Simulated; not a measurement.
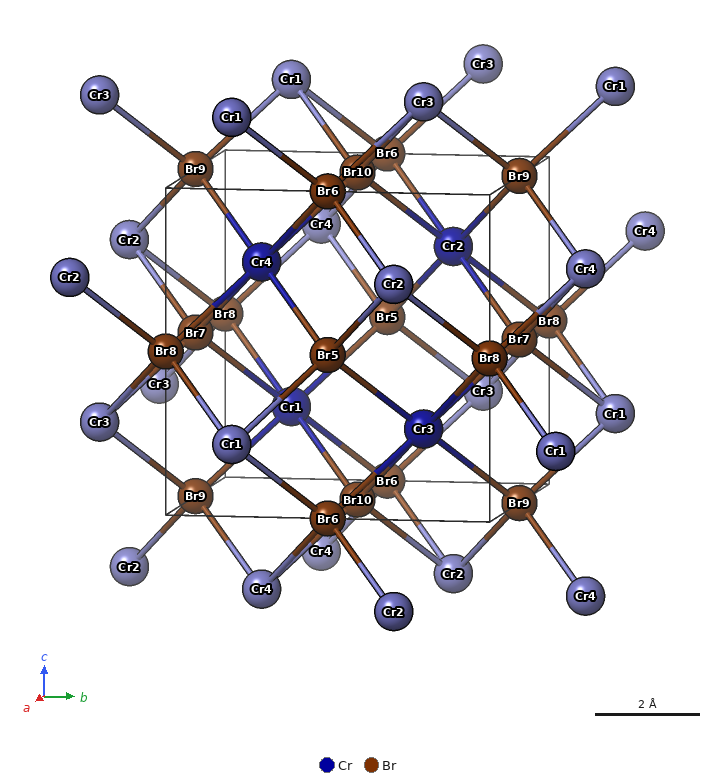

**Figure 1.** The structure as given in the input (ball-and-stick view of the cell of the calculation, seen slightly off an axis; neighbours outside the cell are drawn fainter; atoms are numbered from 1 in the order of the input). Near neighbours in the crystal (not all of them lie inside the picture): Cr has 6 Br at 2.76 Å; Br has 4 Cr at 2.76 Å.

# Cr₂Br₃: single-point calculation

System: Cr₂Br₃ (Pn-3m, 10 atoms in the cell).
Method: DFT PBE, scalar-relativistic, plane waves, PAW, spin-polarised.

The structure was made by swapping elements on the sites of another compound; it need not be a known phase. It belongs to a series of runs on one base structure; here: Mg3P2 type (Pn-3m, No. 224). Figures and captions count atoms from 1; the log counts them from 0 in places.

**Input file**
```yaml
crystal:
  lattice:
    - [6.3653799315, 0.0, 0.0]
    - [0.0, 6.3653799315, 0.0]
    - [0.0, 0.0, 6.3653799315]
  atoms:
    - { symbol: Cr, position: [0.25, 0.25, 0.25], spin: 3.0 }
    - { symbol: Cr, position: [0.25, 0.75, 0.75], spin: 3.0 }
    - { symbol: Cr, position: [0.75, 0.75, 0.25], spin: 3.0 }
    - { symbol: Cr, position: [0.75, 0.25, 0.75], spin: 3.0 }
    - { symbol: Br, position: [0.0, 0.5, 0.5] }
    - { symbol: Br, position: [0.0, 0.5, 0.0] }
    - { symbol: Br, position: [0.5, 0.0, 0.5] }
    - { symbol: Br, position: [0.0, 0.0, 0.5] }
    - { symbol: Br, position: [0.5, 0.0, 0.0] }
    - { symbol: Br, position: [0.5, 0.5, 0.0] }
basis:
  ecutwfc: 420
kpoints:
  mp_grid: { grid: [4, 4, 4] }
hamiltonian:
  xc: pbe
scf:
  occupations: { method: gaussian, width: 0.1 }
  lower_state_search: "off"
output:
  forces: true
  stress: true
  eigenvalues: true
  populations: true
magnetization:
  spin_polarized: true
```

Launch command:
```bash
dft run input.yaml --threads 1 --pin off --max-ram 2560MiB --backend cpu --events-out ev --progress --plain --runs-dir out
```

**Output**
```
Engine: dft, x86_64-unknown-linux-gnu
Pseudopotentials: kind: paw
Pseudopotential: Cr, paw, valence charge 14, recommended cutoff 420 eV (normal), Cr.paw
Pseudopotential: Br, paw, valence charge 7, recommended cutoff 420 eV (normal), Br.paw
Functional definition: PBE
  parameter kappa = 0.804
  parameter beta = 0.06672455060314922
  exchange = pbe_x(kappa = kappa, mu = beta*pi^2/3)
  correlation = pbe_c(beta = beta)
Crystal: 10 atoms, lattice volume = 257.913 Å³
Basis set: ecut = 420 eV, 5041 PW (Γ), exchange–correlation on 90×90×90 points (8 copies of the dense FFT grid, shifted against one another)
Bands: 66, of which v1, the nominal top of the filled ones, is band 49 counted from 1 (48 counted from 0)
Symmetry: 48 space group operations
Space group: Pn-3m (ITA 224), of the structure as read, at distance tolerance 6.4e-5 Å
Magnetic group: BNS 224.110 (UNI 1612), of the structure as read, at distance tolerance 6.4e-5 Å
k-points: 10 of 64
Non-local potential: Cr, projectors of the file, l = 0: 3, l = 1: 2, l = 2: 3, l = 3: 1
Non-local potential: Br, projectors of the file, l = 0: 2, l = 1: 2, l = 2: 2
PAW form: soft (Blöchl's): semilocal exchange-correlation on the pseudo side does not see the compensation charge
PAW one-centre angular grid: Cr, 590 points (default); XC on 64 Gauss nodes
PAW one-centre angular grid: Br, 110 points (default); XC on 64 Gauss nodes
Initial density: superposition of atomic densities (chi_scale 0.1, normalization cell, long waves kept (reshape's long-wave potential 0.00 eV rms))
Starting moments: Σ|m| = 12 μB on 4 of 10 sites
Initial wavefunctions: pseudopotential atomic-orbital guess
Functional: x = pbe(κ = 0.804, μ = 0.2195149727645171), c = pbe(β = 0.06672455060314922)
SCF iter   1: F=—  HF=-30212.581509 eV  |F-HF|=—  |Δ(HF+E_count)|=         —  Δρ=1.10e-1 (↑1.10e-1 ↓3.13e-2)  dr2=2.67e1  dr2_m=1.09e1  M=17.581 μB ∫|m|=17.663 μB  β_m=0.30  ethr=3.10e-3  ⟨swp⟩=7.6  Hψ=5312  notcnv=0  defer=4
preconditioner: auto → Kerker (q_TF=auto, 2.322 Å⁻¹)  [metal: Δε(μ)=0.031 eV  Ē_g=6.927 eV  σ=0.100 eV  W_gap=0.17  n_scr=56 (ndim 8)  ℏωp=18.8 eV  f_vac=0.058  D(μ)=10.42/eV (n_scr^D=80)]
spin=Collinear: Kerker preconditioning applied to the charge; magnetization (m = ρ↑ − ρ↓) channel mixes plain (no charge-response kernel on spin).
SCF iter   2: F=—  HF=-30209.461547 eV  |F-HF|=—  |Δ(HF+E_count)|=    3.12e0  Δρ=4.82e-2 (↑4.82e-2 ↓3.70e-2)  dr2=1.60e0  dr2_m=4.16e0  M=17.929 μB ∫|m|=17.933 μB  β_m=0.30  ethr=3.10e-3  ⟨swp⟩=2.5  Hψ=3007  notcnv=0  defer=83
Mixer restart at iter 2: flushing history
spin-set hold released at iteration 2 (the charge has settled, or the pull on large starting moments outlasts its swing): the magnetisation degrees of freedom join the quasi-Newton model from the next iteration; the mixer history was flushed
SCF iter   3: F=—  HF=-30209.821641 eV  |F-HF|=—  |Δ(HF+E_count)|=   3.60e-1  Δρ=3.17e-2 (↑3.17e-2 ↓2.74e-2)  dr2=6.31e-1  dr2_m=1.98e0  M=17.969 μB ∫|m|=17.988 μB  β_m=0.63  ethr=1.64e-3  ⟨swp⟩=1.9  Hψ=1608  notcnv=0  defer=75
SCF iter   4: F=—  HF=-30210.357099 eV  |F-HF|=—  |Δ(HF+E_count)|=   5.35e-1  Δρ=5.17e-3 (↑5.17e-3 ↓1.73e-3)  dr2=1.03e-1  dr2_m=2.25e-2  M=18.000 μB ∫|m|=18.221 μB  β_m=0.61  ethr=6.44e-4  ⟨swp⟩=3.0  Hψ=2290  notcnv=0  defer=75
SCF iter   5: F=—  HF=-30210.342795 eV  |F-HF|=—  |Δ(HF+E_count)|=   1.43e-2  Δρ=2.51e-3 (↑2.51e-3 ↓1.18e-3)  dr2=3.01e-2  dr2_m=3.68e-3  M=18.000 μB ∫|m|=18.212 μB  β_m=0.77  ethr=1.05e-4  ⟨swp⟩=2.4  Hψ=2288  notcnv=0  defer=76
SCF iter   6: F=—  HF=-30210.348347 eV  |F-HF|=—  |Δ(HF+E_count)|=   5.55e-3  Δρ=6.10e-4 (↑5.38e-4 ↓6.10e-4)  dr2=8.01e-3  dr2_m=1.15e-4  M=18.000 μB ∫|m|=18.230 μB  β_m=0.89  ethr=3.07e-5  ⟨swp⟩=2.1  Hψ=1762  notcnv=0  defer=77
SCF iter   7: F=—  HF=-30210.353153 eV  |F-HF|=—  |Δ(HF+E_count)|=   4.81e-3  Δρ=2.95e-4 (↑2.95e-4 ↓1.78e-4)  dr2=1.10e-3  dr2_m=1.82e-5  M=18.000 μB ∫|m|=18.241 μB  β_m=0.94  ethr=8.18e-6  ⟨swp⟩=2.0  Hψ=1716  notcnv=0  defer=77
SCF iter   8: F=—  HF=-30210.354439 eV  |F-HF|=—  |Δ(HF+E_count)|=   1.29e-3  Δρ=1.21e-4 (↑1.21e-4 ↓7.44e-5)  dr2=4.16e-5  dr2_m=1.85e-5  M=18.000 μB ∫|m|=18.237 μB  β_m=0.97  ethr=1.12e-6  ⟨swp⟩=2.0  Hψ=1818  notcnv=0  defer=77
SCF iter   9: F=—  HF=-30210.354416 eV  |F-HF|=—  |Δ(HF+E_count)|=   2.28e-5  Δρ=3.20e-5 (↑3.20e-5 ↓1.59e-5)  dr2=9.69e-6  dr2_m=3.66e-7  M=18.000 μB ∫|m|=18.236 μB  β_m=0.99  ethr=4.25e-8  ⟨swp⟩=2.0  Hψ=1909  notcnv=0  defer=77
SCF iter  10: F=—  HF=-30210.354421 eV  |F-HF|=—  |Δ(HF+E_count)|=   5.47e-6  Δρ=1.22e-5 (↑1.22e-5 ↓6.22e-6)  dr2=1.55e-6  dr2_m=7.48e-8  M=18.000 μB ∫|m|=18.237 μB  β_m=0.99  ethr=9.89e-9  ⟨swp⟩=2.0  Hψ=1776  notcnv=0  defer=77
SCF iter  11: F=—  HF=-30210.354421 eV  |F-HF|=—  |Δ(HF+E_count)|=   1.06e-8  Δρ=4.18e-6 (↑4.18e-6 ↓3.20e-6)  dr2=2.96e-7  dr2_m=2.65e-9  M=18.000 μB ∫|m|=18.237 μB  β_m=1.00  ethr=1.59e-9  ⟨swp⟩=2.0  Hψ=1701  notcnv=0  defer=77
SCF iter  12: F=-30210.354422 eV  HF=-30210.354422 eV  |F-HF|=4.35e-8  |Δ(HF+E_count)|=   5.37e-7  Δρ=2.58e-6 (↑2.58e-6 ↓8.70e-7)  dr2=2.41e-8  dr2_m=2.92e-9  M=18.000 μB ∫|m|=18.237 μB  ethr=1.02e-10  ⟨swp⟩=12.0  Hψ=5855  notcnv=0
SCF 1 converged in 12 iterations: F = -30210.354422 eV  dr2 = 2.41e-8
  greatest PAW one-centre occupation: 1.000 electrons in one spin orbital (limit 2), on the Cr atom at site 2 (counted from 0), in its partial waves of l = 0
```

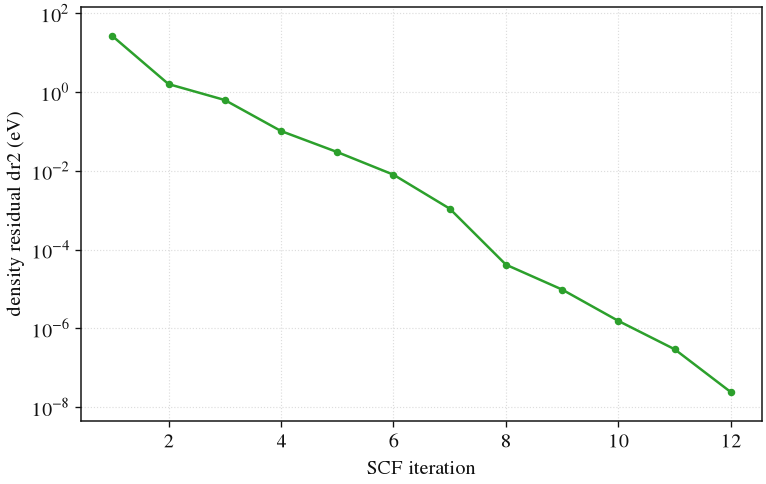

**Figure 2.** Convergence of the self-consistent field: density residual dr2 against the SCF iteration. The residual falls at every step.

```
SCF converged after 12 iterations
Magnetization: 17.9997 μB (57.9998 up, 40.0002 down)
Absolute magnetization: 18.2373 μB (∫|ρ↑−ρ↓|, with the PAW one-centre terms)
Spin contamination: 0.1565 ħ² per cell (⟨S²⟩ above its minimum at these occupations)
Per-site moments (μB) at R_I (Å): [(3.9502576856706564, 1.1369697746175964), (3.950257685670651, 1.1369697746175964), (3.9502576856706573, 1.1369697746175964), (3.95025768567065, 1.1369697746175964), (-0.012216180221324084, 1.1369697746175964), (-0.012216180221323756, 1.1369697746175964), (-0.012216180221324289, 1.1369697746175964), (-0.012216180221323793, 1.1369697746175964), (-0.012216180221323779, 1.1369697746175964), (-0.012216180221324199, 1.1369697746175964)]
Free energy (F): -30210.354422 eV
Harris-Foulkes:  -30210.354422 eV  (|F-HF|=4.35e-8)
Internal energy: -30210.294910 eV  (E = F + TS)
E sigma→0 (E₀):  -30210.324666 eV
Entropy (-TS):   -0.059512 eV (-5.951 meV/atom)
Fermi energy:    7.245333 eV
--- Per-component energies (eV) ---
  E_band       = -1254.321462
  E_kinetic    = 2178.966491
  E_local      = -10074.316987  (includes V_loc(G=0)·N_el)
  E_nonlocal   = 777.574980
  E_hartree    = 4128.083561
  E_xc         = -2135.883620
  E_vxc        = -1320.811427  (∫ρ·V_xc dr)
  E_paw        = -18290.853383  (= ΣΔE_a)
  E_vpaw       = -1071.915766  (= ΣTr[D̂ρ^β])
  E_aug_tail   = 0.001651  (compensation charges beyond the density's cutoff)
  E_ewald      = -6793.867603
  E_smearing   = -0.059512  (= −TS)
  E_closure    = -0.000000  (closes the sum)
  Σ components = -30210.354422   (vs F -30210.354422, Δ=0.00e0)
--- Forces (eV/Å), atoms counted from 1 ---
  atom   1  Cr     0.00000000    -0.00000000    -0.00000000
  atom   2  Cr     0.00000000    -0.00000000     0.00000000
  atom   3  Cr     0.00000000    -0.00000000     0.00000000
  atom   4  Cr     0.00000000    -0.00000000     0.00000000
  atom   5  Br    -0.00000000    -0.00000000     0.00000000
  atom   6  Br     0.00000000    -0.00000000     0.00000000
  atom   7  Br     0.00000000     0.00000000    -0.00000000
  atom   8  Br     0.00000000     0.00000000    -0.00000000
  atom   9  Br     0.00000000     0.00000000    -0.00000000
  atom  10  Br     0.00000000     0.00000000     0.00000000
  max |Σ_I F_I| component: 1.59e-18 eV/Å
--- Stress (GPa, compression-positive) ---
        4.372495       0.000000       0.000000
        0.000000       4.372495       0.000000
        0.000000      -0.000000       4.372495
  P = ⅓ Tr σ = 4.3725 GPa (43.725 kbar)
--- Band table (eV; the first three rows and the last of 20) ---
  k-point 0 ↑: bands = ["-65.4832", "-65.4831", "-65.4831", "-65.4831", "-36.9047", "-36.9047", "-36.9039", "-36.9035", "-36.9035", "-36.9035", "-36.9033", "-36.9033", "-36.9033", "-36.9029", "-36.9029", "-36.9029", "-9.9473", "-9.3743", "-9.3743", "-8.6594", "-8.6594", "-8.2826", "0.0225", "0.0225", "0.0225", "0.9476", "0.9476", "0.9476", "2.1531", "2.1531", "2.1531", "2.5039", "2.5039", "2.5039", "4.1080", "4.1080", "4.1080", "5.1434", "5.1886", "5.1886", "5.1886", "5.5659", "5.5659", "5.5659", "5.6470", "5.6470", "5.8819", "5.8819", "5.8819", "6.0484", "6.0484", "6.0484", "6.2859", "6.2859", "7.3818", "7.3818", "7.3818", "7.4063", "7.4063", "7.4063", "7.6068", "7.9653", "9.7903", "9.7903", "9.7903", "11.0826"]
  k-point 1 ↑: bands = ["-65.4831", "-65.4831", "-65.4831", "-65.4831", "-36.9045", "-36.9044", "-36.9037", "-36.9037", "-36.9035", "-36.9035", "-36.9035", "-36.9033", "-36.9033", "-36.9031", "-36.9029", "-36.9029", "-9.8606", "-9.4508", "-9.2821", "-8.7790", "-8.6253", "-8.3679", "0.1348", "0.1348", "0.4900", "0.8338", "0.8338", "1.3766", "2.1580", "2.1580", "2.2357", "2.2744", "2.3901", "2.3901", "3.6362", "3.9887", "4.1905", "4.1905", "5.0875", "5.0875", "5.3305", "5.6070", "5.6805", "5.7131", "5.7131", "5.7768", "5.8469", "5.9059", "5.9059", "5.9063", "6.0640", "6.0640", "6.3175", "6.5336", "6.9165", "7.2041", "7.2192", "7.2192", "7.3766", "7.3766", "8.1955", "8.5887", "9.7802", "10.0619", "10.0619", "10.7045"]
  k-point 2 ↑: bands = ["-65.4831", "-65.4831", "-65.4831", "-65.4831", "-36.9041", "-36.9041", "-36.9039", "-36.9039", "-36.9035", "-36.9035", "-36.9034", "-36.9034", "-36.9032", "-36.9032", "-36.9031", "-36.9031", "-9.6510", "-9.6510", "-9.0440", "-9.0440", "-8.5212", "-8.5212", "0.3217", "0.3217", "0.6417", "0.6417", "1.5679", "1.5679", "2.1686", "2.1686", "2.2834", "2.2834", "2.4686", "2.4686", "2.6619", "2.6619", "4.2942", "4.2942", "4.9777", "4.9777", "5.5953", "5.5953", "5.7558", "5.7558", "5.7630", "5.7630", "5.8057", "5.8057", "5.9822", "5.9822", "6.0579", "6.0579", "6.4687", "6.4687", "6.9012", "6.9012", "7.0593", "7.0593", "7.3647", "7.3647", "9.0535", "9.0535", "9.9669", "9.9669", "10.4591", "10.4591"]
  k-point 9 ↓: bands = ["-61.4370", "-61.4370", "-61.4370", "-61.4370", "-32.9477", "-32.9477", "-32.9477", "-32.9457", "-32.9457", "-32.9457", "-32.9456", "-32.9456", "-32.8295", "-32.8286", "-32.8286", "-32.8286", "-9.1426", "-9.1426", "-9.1426", "-9.0768", "-9.0768", "-9.0768", "1.4479", "1.8246", "2.3020", "2.3020", "2.3020", "2.4490", "2.4490", "2.4490", "2.6352", "2.6352", "2.6712", "2.6712", "2.6712", "2.7764", "2.7764", "2.7764", "2.9487", "2.9487", "8.8391", "8.8892", "8.8892", "8.8892", "9.1297", "9.1297", "9.2254", "9.2254", "9.2254", "9.5279", "9.5279", "9.5279", "9.7711", "9.7711", "9.7711", "10.5180", "10.5180", "10.5180", "10.5760", "10.5760", "11.0854", "11.0854", "11.0854", "11.7732", "11.9584", "11.9584"]
--- Löwdin populations: 10 sites ---
  site symbol       q [e]    m [muB]
     0     Cr     13.3795     4.4196
     1     Cr     13.3795     4.4196
     2     Cr     13.3795     4.4196
     3     Cr     13.3795     4.4196
     4     Br      7.3230     0.0075
     5     Br      7.3230     0.0075
     6     Br      7.3230     0.0075
     7     Br      7.3230     0.0075
     8     Br      7.3230     0.0075
     9     Br      7.3230     0.0075
  spilling = 0.005552 (of n_electrons = 98.000000)
```

**File populations.tsv**
```
# site	symbol	l	j	q_up	q_dn
# orbitals = lowdin
# n_electrons = 98.000000
# spilling = 0.005552
0	Cr	0_3S	-	0.999280	0.999411
0	Cr	0_4S	-	0.314425	0.202630
0	Cr	1_3P	-	2.999587	2.999562
0	Cr	2_3D	-	4.586262	0.278330
1	Cr	0_3S	-	0.999280	0.999411
1	Cr	0_4S	-	0.314425	0.202630
1	Cr	1_3P	-	2.999587	2.999562
1	Cr	2_3D	-	4.586262	0.278330
2	Cr	0_3S	-	0.999280	0.999411
2	Cr	0_4S	-	0.314425	0.202630
2	Cr	1_3P	-	2.999587	2.999562
2	Cr	2_3D	-	4.586262	0.278330
3	Cr	0_3S	-	0.999280	0.999411
3	Cr	0_4S	-	0.314425	0.202630
3	Cr	1_3P	-	2.999587	2.999562
3	Cr	2_3D	-	4.586262	0.278330
4	Br	0_4S	-	0.960083	0.930793
4	Br	1_4P	-	2.705161	2.726950
5	Br	0_4S	-	0.960083	0.930793
5	Br	1_4P	-	2.705161	2.726950
6	Br	0_4S	-	0.960083	0.930793
6	Br	1_4P	-	2.705161	2.726950
7	Br	0_4S	-	0.960083	0.930793
7	Br	1_4P	-	2.705161	2.726950
8	Br	0_4S	-	0.960083	0.930793
8	Br	1_4P	-	2.705161	2.726950
9	Br	0_4S	-	0.960083	0.930793
9	Br	1_4P	-	2.705161	2.726950
```

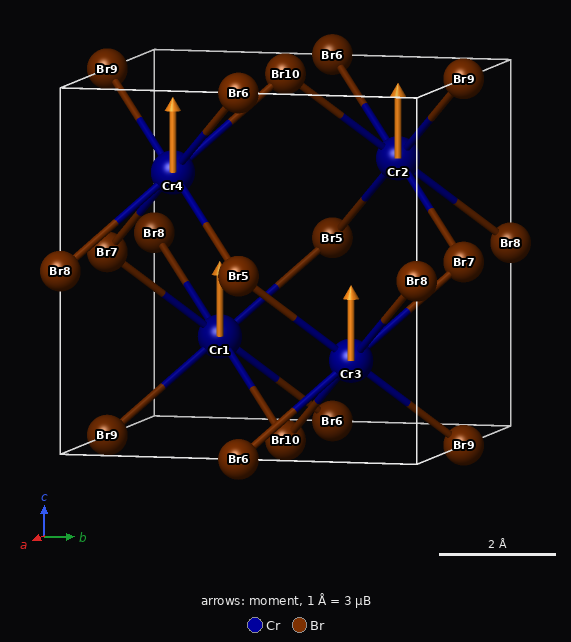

**Figure 3.** Magnetic moments of the sites as orange arrows (ball-and-stick view of the cell of the calculation, seen slightly off an axis; atoms are numbered from 1 in the order of the input); small moments hardly show. The run is collinear, so the axis drawn is arbitrary. Site moments: all 4 Cr atoms (3.95 μB). They are counted near the atoms and needn't add up to the moment of the cell.

**Results in brief**

| quantity | value |
| --- | --- |
| outcome | converged |
| space group (tolerance 0.01 Å) | Pn-3m (224) |
| electrons treated | 98 |
| free energy | −30210.3544 eV |
| Fermi energy | 7.245 eV |
| gap on the k-point mesh | none (metallic) |
| net moment of the cell | 18.00 μB |
| integrated absolute moment | 18.24 μB |
| pressure | 4.37 GPa |
| largest force (length of the vector) | under 0.001 eV/Å |
| hardware | 1 thread of Intel Xeon (Sapphire Rapids), 176 GiB of memory available, shared host |
| wall time | 30 s |
| peak memory | 0.69 GiB |
